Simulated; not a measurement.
## Electronic structure of TaO2 (slab) in real space

```xyz
3
Lattice="3.0291 0.0000 0.0000 -1.5145 2.6232 0.0000 0.0000 0.0000 19.2536" Properties=species:S:1:pos:R:3 pbc="T T T"
Ta    0.0000    0.0000    5.1268
O     0.0000    1.7488    6.2536
O     1.5145    0.8744    3.9999
```

Computed without spin polarisation.

All numbers below come from DFT PBE+D3(BJ), scalar-relativistic, plane waves, PAW.

In a PAW calculation such maps are meaningful between the atoms, not at the nuclei.

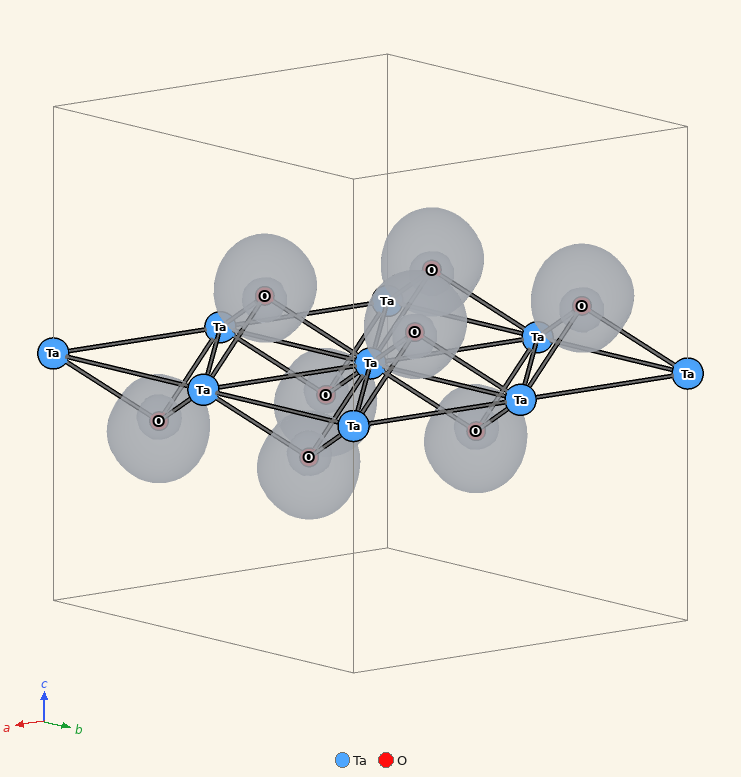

Figure 1. Isosurface of the electron localisation function at 0.7 (grey), seen at an oblique angle. Core shells and regions of very low density are left out. Sticks mark near contacts.

Describe the localisation domains.

The ELF exceeds this value in two regions wrapped around O (the valence shell of each), counted in one cell of 3 atoms. Counts are for one cell; the picture repeats the cell along the surface.


Ta–O (2.08 Å): the ELF peaks at about 0.80 in the valence shell of O, 0.6 Å from its nucleus, and drops to about 0.20 between the two atoms (no localised pair shows between them). Ta–Ta (3.03 Å): the ELF is about 0.15 at the midpoint: no localised pair shows between them.

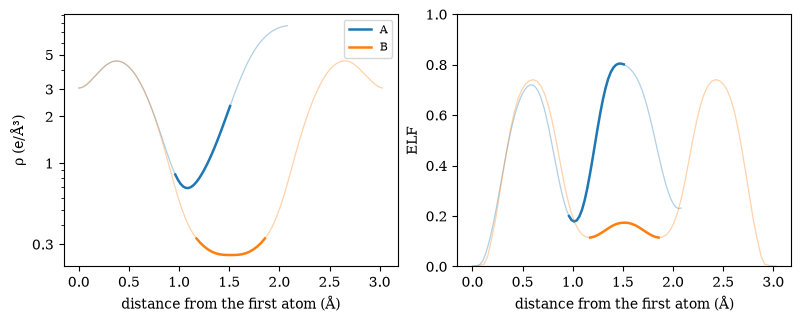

Figure 2. Valence electron density and electron localisation function along straight lines between neighbouring atoms. Thin, pale parts lie inside the atomic spheres.

Which curve belongs to which contact (Ta–O and Ta–Ta)? The first atom named is at distance zero.

Curve A: Ta–O (2.08 Å): ρ at the midpoint is about 0.71 e/Å³; the ELF peaks at about 0.80 in the valence shell of O, 0.6 Å from its nucleus, and drops to about 0.20 between the two atoms: no shared electron pair shows on this line. Curve B: Ta–Ta (3.03 Å): the density is about 0.26 e/Å³ at the midpoint; the ELF is about 0.15 at the midpoint (no localised pair shows between them).

Metal or insulator at this level of theory?

It is gapless in this calculation (a metal or semimetal).

Cost: the PBE+D3(BJ) single point behind this (3 atoms in its input) needed 2 s of wall time on one thread of Intel Xeon 6975P-C (Granite Rapids), with a peak memory of 0.42 GiB. Launch command: `dft run input.yaml --threads 1 --pin off --max-ram 3072MiB --backend cpu --events-out ev --progress --plain --runs-dir out`. The host was shared, and the program was a development build.
